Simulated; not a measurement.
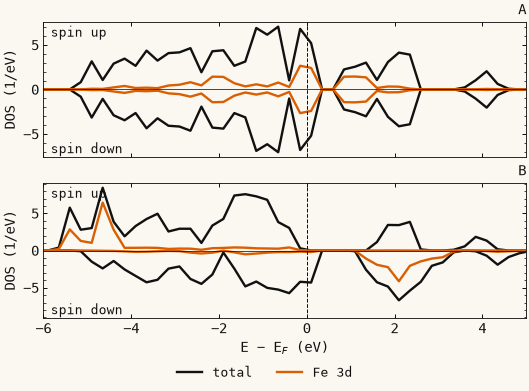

Spin-resolved densities of states of Rb₂FeMoO₆, space group P1 (No. 1), 10 atoms in the cell, in two magnetic states on the same cell (spin down negative; each from its own Fermi level; a run without spin polarisation is drawn as two equal halves). Computed with an electronic-structure code: DFT with r2SCAN, PAW plane waves, spin-polarised, 4×4×4 k mesh.

Which panel is which state: ferromagnetic and non-magnetic?

A is non-magnetic (metal); B is ferromagnetic (net moment 6.0 μB, local moments 6.4 μB in all, half-metal). Unequal spin channels mark a net moment; equal ones mean that moments cancel or are absent.

Which of these states is lowest in energy?

The ferromagnetic one; the non-magnetic state lies 262 meV an atom higher. Other orders weren't compared here.

The structure was built from a prototype or by substitution, so it need not be a known phase.

Run times: of two timed runs behind this (inputs of 10 atoms), the shorter needed 21 s of wall time and the longer 64 s, on 2 threads (processor not recorded). The program was a development build.
